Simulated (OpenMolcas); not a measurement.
**[NO2]+ (SMILES O=[N+]=O), step by step**

Aim: a single-point energy (UHF/STO-3G), then the energy (CASSCF(6,6)/STO-3G), then the energy (CASPT2(6,6)/STO-3G), then the energy (SC-NEVPT2(6,6)/STO-3G) of [NO2]+. 

The results are computed with OpenMolcas 26.06.

3 further runs of the same task are left out: 1 for a known fault of the program, 1 that didn't finish, 1 set aside as unsound or not needed.

## 1. Starting point

[NO2]+ has 3 atoms, charge +1, and is taken as a singlet. As SMILES, `O=[N+]=O`. The N2–O3 distance was set to 1.942 Å, away from the relaxed value. At this shape a bond of the SMILES string is far longer than usual.

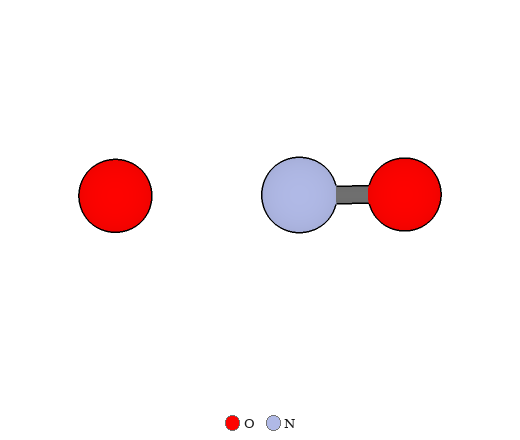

The structure, seen from a chosen angle (oxygen red, nitrogen light blue).

## 2. The energy at UHF/STO-3G (run 1)

File struct.xyz:

```xyz
3

O     -1.002734     1.622277    -0.366767
N     -0.429764     0.695247    -0.157187
O      0.572990    -0.927010     0.209580
```

File step1.input:

```
&gateway
 baslib=$CurrDir
 coord=struct.xyz
 basis=STO-3G
 group=NoSym

&seward

&scf
 uhf
 charge=1
 scramble=0.25
 prorbitals=1 1
```

The basis set STO-3G is read from a file made from the Basis Set Exchange's data (not shown).

On the command line:

```sh
$ export MOLCAS_MEM=1860
$ pymolcas step1.input > step1.log
```

Standard output:

```text
--- Start Module: gateway ---
[...]
--- Stop Module: gateway /rc=_RC_ALL_IS_WELL_ ---
--- Start Module: seward ---
[...]
      Basis functions           15
--- Stop Module: seward /rc=_RC_ALL_IS_WELL_ ---
--- Start Module: scf ---
[...]
       Convergence after  49 Iterations
[...]
::    Total SCF energy                               -200.9365299436
[...]
      Total spin, S                                     0.6828029895
[...]
      Total electronic charge=   22.000000
      Total            charge=    1.000000
[...]
      Dipole Moment (debye):
      Origin of the operator (angstrom)=   -0.2803    0.4535   -0.1025
                   X= -1.4885E+00               Y=  2.4740E+00               Z= -5.7243E-01           Total=  2.9435E+00
      Center of Charge (angstrom)
[...]
--- Stop Module: scf /rc=_RC_ALL_IS_WELL_ ---
[...]
```

Wall time 2.5 s (1 thread of Arm Neoverse V1, shared host); peak memory 0.37 GiB.

## 3. A single-point energy at CASSCF(6,6)/STO-3G (run 2)

struct.xyz is that of step 2.

File step2.inp:

```
* NO2 CASSCF
>>> EXPORT MOLCAS_PRINT=2

&GATEWAY
 BASLIB=$CurrDir
 COORD=struct.xyz
 BASIS=STO-3G
 GROUP=NoSym

&SEWARD

&RASSCF
 FILEORB=$CurrDir/step1.UnaOrb
 SPIN=1
 NACTEL=6 0 0
 INACTIVE=8
 RAS2=6
 ORBLISTING=Nothing
```

The basis set STO-3G is read from a file made from the Basis Set Exchange's data (not shown).

On the command line:

```sh
$ export MOLCAS_MEM=1860
$ pymolcas step2.inp > step2.log
```

Standard output:

```text
--- Start Module: gateway ---
[...]
--- Stop Module: gateway /rc=_RC_ALL_IS_WELL_ ---
--- Start Module: seward ---
[...]
      Basis functions           15
--- Stop Module: seward /rc=_RC_ALL_IS_WELL_ ---
--- Start Module: rasscf ---
[...]
      Number of active orbitals                  6
[...]
      Spin quantum number                      0.0
[...]
      Active orbitals                            6
[...]
      Number of CSFs                           175
[...]
      Number of root(s) required                 1
[...]
      Convergence after 17 iterations
[...]
      printout of CI-coefficients larger than  0.05 for root  1
      energy=    -201.009016
      conf/sym  111111     Coeff  Weight
             1  222000  -0.80212 0.64340
            11  220200   0.52348 0.27404
            31  202020   0.13045 0.01702
            39  ud20ud   0.11214 0.01258
            46  022002   0.13007 0.01692
            55  uu20dd   0.08875 0.00788
[...]
      Natural orbitals and occupation numbers for root  1
      sym 1:   1.915661   1.914495   1.402834   0.597258   0.085431   0.084321
      ************************************************************************************************************************
      *                                                    Final results                                                     *
[...]
::    RASSCF root number  1 Total energy:   -201.00901615
[...]
      Total electronic charge=   22.000000
      Total            charge=    1.000000
[...]
      Dipole Moment (debye):
      Origin of the operator (angstrom)=   -0.2803    0.4535   -0.1025
                   X= -1.7886E+00               Y=  2.8936E+00               Z= -6.5418E-01           Total=  3.4641E+00
      Center of Charge (angstrom)
[...]
--- Stop Module: rasscf /rc=_RC_ALL_IS_WELL_ ---
[...]
```

Run time: 2.1 s. Hardware: 1 thread of Arm Neoverse V1, shared host; peak memory 0.37 GiB.

## 4. The energy at CASPT2(6,6)/STO-3G (run 3)

struct.xyz is that of step 3.

File step3.inp:

```
* NO2 CASPT2

&GATEWAY
 BasLib = $CurrDir
 Coord = struct.xyz
 Basis = STO-3G
 Group = NoSym

&SEWARD

&RASSCF
 FileOrb = $CurrDir/step2.RasOrb
 Spin = 1
 Nactel = 6 0 0
 Inactive = 8
 Ras2 = 6
 OrbListing = Nothing

&CASPT2
 Imaginary = 0.1
 Frozen = 3
```

The basis set STO-3G is read from a file made from the Basis Set Exchange's data (not shown).

On the command line:

```sh
$ export MOLCAS_MEM=1860
$ pymolcas step3.inp > step3.log
```

Standard output:

```text
--- Start Module: gateway ---

                                              &GATEWAY

                       available to each process: 1.9 GB of memory, 1 thread

 Basis Set     1 Label: O.STO-3G
 Basis set is read from library:.
 basistype.tbl is not found

 Basis Set     2 Label: N.STO-3G
 Basis set is read from library:.
 basistype.tbl is not found

 Basis Set     3 Label: O.STO-3G
 Basis set is read from library:.
 basistype.tbl is not found

++    Symmetry information:
      ---------------------

[... 213 lines left out ...]
      Note: transformation to natural orbitals
[... 11 lines left out ...]
      Natural orbitals and occupation numbers for root  1
[... 20 lines left out ...]
      Final state energy(ies):
[... 47 lines left out ...]
      Natural orbitals for root   1 are written to the RASORB.1 file
[... 71 lines left out ...]
 Compute H0 matrices for state    1
[... 4 lines left out ...]
********************************************************************************
  CASPT2 EQUATION SOLUTION
--------------------------------------------------------------------------------
 Invalid disk address                    -8
 I/O error in DaFile_checkarg
 Unit =                    45

--- Stop Module: caspt2 /rc=-6 ---

.########################.
.# Non-zero return code #.
.########################.

    Timing: Wall=1.54 User=1.13 System=0.39
```

Run time: 1.8 s. Hardware: 1 thread of Arm Neoverse V1, shared host; peak memory 0.37 GiB.

The program stopped with an error.

## 5. A single-point energy at SC-NEVPT2(6,6)/STO-3G (run 4)

struct.xyz is that of step 4.

File step4.inp:

```
&gateway
 baslib = $CurrDir
 coord = struct.xyz
 basis = STO-3G
 group = NoSym

&seward

&rasscf
 fileorb = $CurrDir/step2.RasOrb
 spin = 1
 nactel = 6 0 0
 inactive = 8
 ras2 = 6
 orblisting = Nothing

&caspt2
 sc-nevpt2
 frozen = 3
```

The basis set STO-3G is read from a file made from the Basis Set Exchange's data (not shown).

On the command line:

```sh
$ export MOLCAS_MEM=1860
$ pymolcas step4.inp > step4.log
```

Standard output:

```text
--- Start Module: gateway ---
[...]
      Basis functions           15
[...]
--- Start Module: rasscf ---
[...]
      Number of active orbitals                  6
[...]
      Spin quantum number                      0.0
[...]
      Active orbitals                            6
[...]
      Number of CSFs                           175
[...]
      Number of root(s) required                 1
[...]
      Convergence after  4 iterations
[...]
      printout of CI-coefficients larger than  0.05 for root  1
      energy=    -201.009016
      conf/sym  111111     Coeff  Weight
             1  222000  -0.80212 0.64339
            11  220200   0.52349 0.27404
            31  202020   0.13045 0.01702
            39  ud20ud   0.11214 0.01258
            46  022002   0.13008 0.01692
            55  uu20dd   0.08875 0.00788
[...]
      Natural orbitals and occupation numbers for root  1
      sym 1:   1.915661   1.914495   1.402830   0.597262   0.085431   0.084321
      ************************************************************************************************************************
      *                                                    Final results                                                     *
[...]
::    RASSCF root number  1 Total energy:   -201.00901615
[...]
      Total electronic charge=   22.000000
      Total            charge=    1.000000
[...]
      Dipole Moment (debye):
      Origin of the operator (angstrom)=   -0.2803    0.4535   -0.1025
                   X= -1.7886E+00               Y=  2.8936E+00               Z= -6.5420E-01           Total=  3.4641E+00
      Center of Charge (angstrom)
[...]
      E2 (Variational):          -0.0563541085
[...]
      E2 (Variational):          -0.0559674132
      Total energy:            -201.0649835652
[...]
      Reference weight:           0.97887
[...]
::    SC-NEVPT2 Root  1     Total energy:   -201.06498357
[...]
```

Wall time 1.9 s (1 thread of Arm Neoverse V1, shared host); peak memory 0.37 GiB.

## 6. Outcome

| quantity | value |
| --- | --- |
| run 1, UHF/STO-3G: total energy | -200.93653 Eh |
| run 1, UHF/STO-3G: HOMO energy | -17.35 eV |
| run 1, UHF/STO-3G: LUMO energy | -7.69 eV |
| run 1, UHF/STO-3G: HOMO–LUMO gap | 9.65 eV |
| run 1, UHF/STO-3G: ⟨S²⟩ | 1.149 |
| run 2, CASSCF(6,6)/STO-3G: total energy | -201.00902 Eh |
| run 4, SC-NEVPT2(6,6)/STO-3G: total energy | -201.06498 Eh |
| run 3, CASPT2(6,6)/STO-3G | no result (crashed) |

⟨S²⟩ (run 1, UHF/STO-3G) is 1.15 where a pure singlet has 0.00: the reference is spin-contaminated. Mulliken charges (run 1, UHF/STO-3G) run from +0.08 on O3 to +0.59 on N2. Mulliken charges (run 4, SC-NEVPT2(6,6)/STO-3G) of the CASSCF density run from +0.06 on O3 to +0.55 on N2. 1 of the 4 runs did not end normally.
